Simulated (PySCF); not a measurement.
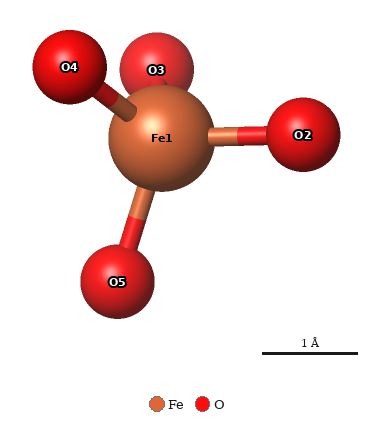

The structure (ball-and-stick view, seen at a tilt; atoms are numbered from 1 in the order of the input). Sticks mark near contacts.

## FeO4 (charge −1): EPR calculation

System: FeO4, charge −1, multiplicity 2, SMILES [O]=[Fe-](=[O])(=[O])=[O].
Method: UKS BHandHLYP, IGLO-III on O, def2-TZVP-core on Fe, non-relativistic, mean-field spin-orbit, GIAO (PySCF 2.14.0).

**Input file**
```
{"job": {"kind": "epr", "xc": "BHandHLYP"}, "charge": -1, "multiplicity": 2}
Fe     0.013940    -0.021308    -0.012191
O      0.038455    -0.061980     1.575092
O      1.503957    -0.020751    -0.556682
O     -0.727026     1.291879    -0.508461
O     -0.754476    -1.298330    -0.559878
```

The first line tells a small driver script what to run in PySCF; the rest is the geometry in Å.

Hardware: 1 CPU thread, shared host.

Launched with:
```bash
OMP_NUM_THREADS=1 python <driver script> task.json out
```

**What the program printed**
```
UKS, coarse grid
  cycle   1  E = -1554.12623011  |g| = 5.13e+00
  cycle   2  E = -1507.50944008  |g| = 1.65e+01
  cycle   3  E = -1542.65716607  |g| = 9.78e+00
  cycle   4  E = -1548.39215259  |g| = 7.46e+00
  cycle   5  E = -1548.91808936  |g| = 6.67e+00
  cycle   6  E = -1556.32823444  |g| = 5.25e+00
  cycle   7  E = -1557.47116315  |g| = 4.79e+00
  cycle   8  E = -1561.60116905  |g| = 3.31e+00
  cycle   9  E = -1561.65593659  |g| = 3.35e+00
  cycle  10  E = -1556.30239299  |g| = 4.66e+00
[... 57 cycles left out ...]
  cycle  28  E = -1564.35443190  |g| = 1.01e-04
  cycle  29  E = -1564.35443196  |g| = 9.36e-05
  cycle  30  E = -1564.35443203  |g| = 7.93e-05
  cycle  31  E = -1564.35443212  |g| = 7.47e-05
  cycle  32  E = -1564.35443223  |g| = 6.00e-05
  cycle  33  E = -1564.35443224  |g| = 6.06e-05
  cycle  34  E = -1564.35443228  |g| = 4.19e-05
  cycle  35  E = -1564.35443230  |g| = 3.26e-05
  cycle  36  E = -1564.35443230  |g| = 3.77e-05
  cycle  37  E = -1564.35443231  |g| = 2.63e-05
E = -1564.35443231 Eh   <S^2> = 1.9609 (exact 0.7500)
g shifts (ppm)      1          2          3
  rmc         -1316      -1316      -1316
  gc            164         75        194
  oz_so      -75807     -42573      23184
  total      -76959     -43815      22061
hyperfine (MHz)  atom isotope    a_iso     a_fc   dipolar eigenvalues
    0  57Fe     -10.71      -7.81    -25.23      5.83     19.41
    1   17O     -67.33     -61.60    -99.27    -10.87    110.14
    2   17O      50.03      40.20   -137.87    -47.07    184.94
    3   17O      48.58      38.83   -136.58    -43.09    179.67
    4   17O     -67.47     -61.73   -100.10    -10.32    110.42
```

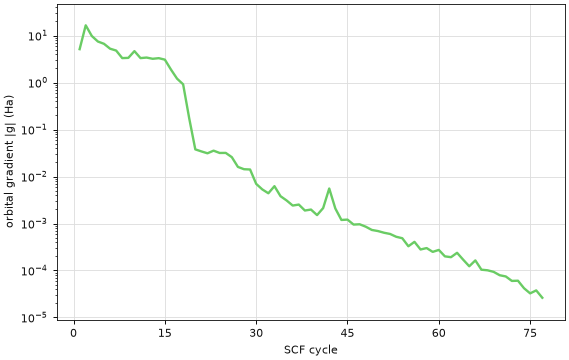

Convergence of the self-consistent field: orbital gradient |g| against the SCF cycle. All cycles printed in the log are drawn one after another.

**Summary**

```json
{"quantity": "outcome", "value": "converged"}
{"quantity": "total energy", "value": "−1564.354432 hartree"}
{"quantity": "⟨S²⟩", "value": "1.961"}
{"quantity": "isotropic g", "value": "1.9694"}
{"quantity": "wall time", "value": "2.3 min"}
{"quantity": "peak memory", "value": "0.94 GiB"}
```

**Remarks**

DFT tends to underestimate g shifts of metal centres. The electronic state found may not be the lowest one. Checks after the run noted: <S^2> over 10 % above the exact value. ⟨S²⟩ is 1.96 against 0.75 for a pure state: the solution is spin-contaminated.

Hardware used: one thread of Intel Xeon 6975P-C. The machine was shared with other jobs.
